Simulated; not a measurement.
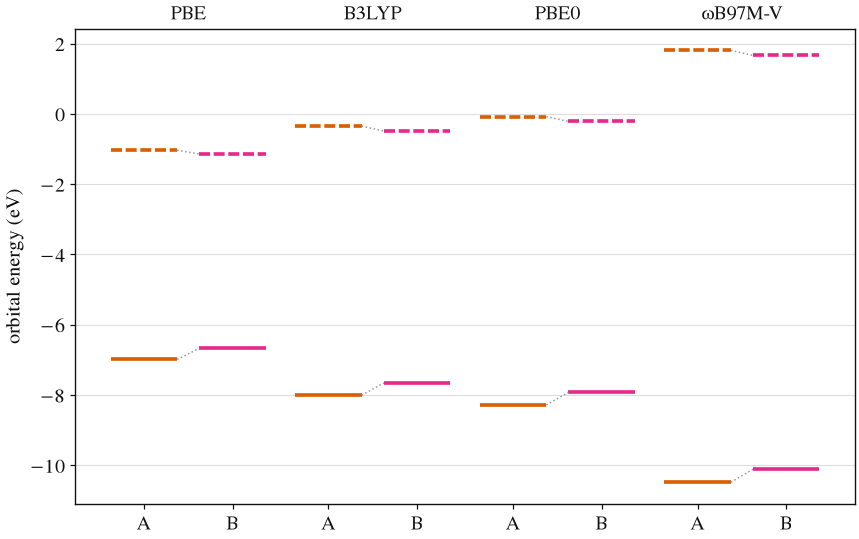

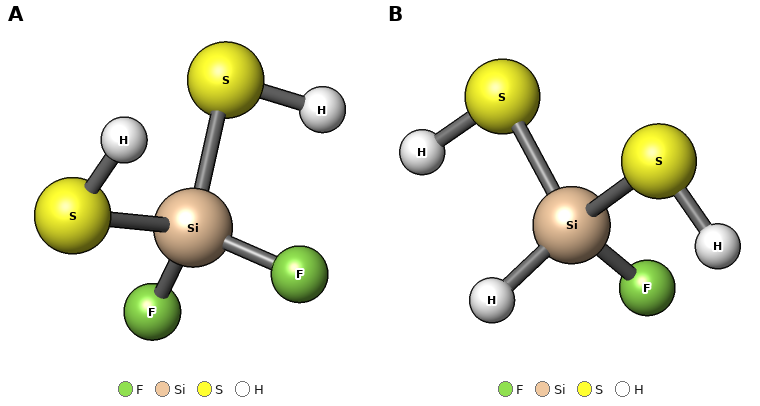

One change: A, SiH₂S₂F₂ (SMILES F[Si](F)(S)S), becomes B, SiH₃S₂F (SMILES F[SiH](S)S). F on Si is replaced by H. HOMO (solid) and LUMO (dashed) computed in def2-TZVPP at PBE0-D4/def2-TZVP geometries, both minima by their frequencies, gas phase. Empty levels above zero depend strongly on the basis.

Question: What does the change do to HOMO and LUMO?

Answer: PBE: the HOMO rises by 0.32 eV, the LUMO falls by 0.11 eV, and the separation goes from 5.95 to 5.53 eV. B3LYP: the HOMO rises by 0.35 eV, the LUMO falls by 0.14 eV, and the separation goes from 7.66 to 7.17 eV. PBE0: the HOMO rises by 0.36 eV, the LUMO falls by 0.14 eV, and the separation goes from 8.20 to 7.71 eV. ωB97M-V: the HOMO rises by 0.37 eV, the LUMO falls by 0.14 eV, and the separation goes from 12.29 to 11.77 eV.

Question: Do the functionals agree on the effect?

Answer: They agree on the direction for both levels; the HOMO shift lies between 0.32 and 0.37 eV and the LUMO shift between −0.14 and −0.11 eV, while the separations themselves differ by up to 6.3 eV between functionals.
